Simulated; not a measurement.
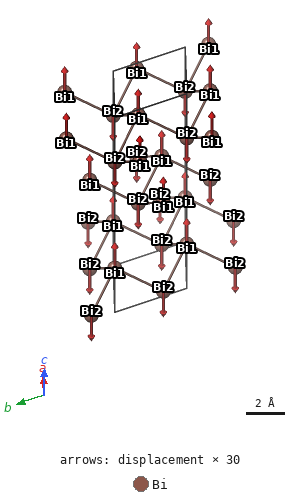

A relaxation of a crystal of Bi (built on the grey arsenic (A7)_166 type) (coarse preliminary run). The starting structure is drawn; red arrows show the displacements (the part carried along by the change of the cell is left out), magnified 30 times.

The picture is a ball-and-stick view of the conventional cell (3 times the calculation's cell), seen from a free direction. Lengths and directions refer to the drawn axes.

Case: grey arsenic (A7) type (R-3m, No. 166).

Method: DFT PBE, scalar-relativistic, plane waves, PAW.

Input
```yaml
crystal:
  lattice:
    - [2.2354450467, 1.2906347995, 4.1453648247]
    - [-2.2354450467, 1.2906347995, 4.1453648247]
    - [0.0, -2.5812695989, 4.1453648247]
  atoms:
    - { symbol: Bi, position: [0.22754, 0.22754, 0.22754] }
    - { symbol: Bi, position: [0.77246, 0.77246, 0.77246] }
basis:
  ecutwfc: 420
kpoints:
  mp_grid: { grid: [6, 6, 6] }
hamiltonian:
  xc: pbe
scf:
  occupations: { method: gaussian, width: 0.1 }
  lower_state_search: "off"
output:
  forces: true
  stress: true
  eigenvalues: true
relax:
  adjacent_minimum: "off"
  f_tol: 0.04
  max_steps: 70
  cell: { stress_tol: 0.4 }
```

Question: What did the optimiser do to the structure, and how much energy did it gain?

Answer: The largest moves relative to the cell, 0.056 Å, are those of Bi1 and Bi2. Bi2 goes along −c. Cell: a = b 4.471 → 4.580 Å (+2.4 %), c 12.436 → 12.289 Å (−1.2 %). Volume +3.7 %. Among the contacts that change: Bi1–Bi2 2.993 → 3.094 Å. The space group stays R-3m (No. 166). The energy falls by 37.8 meV per atom in 3 accepted moves (4 points after the start). Largest force component: 0.8 eV/Å at the start, 0.029 eV/Å at the end. The pressure goes from 3.35 to −0.03 GPa. The SCF was repeated once at an unchanged geometry on a basis and grid sized afresh for the cell, which shifted the energy by 0.2 meV per atom at most. The run took of the order of 17 core-seconds on a shared host.
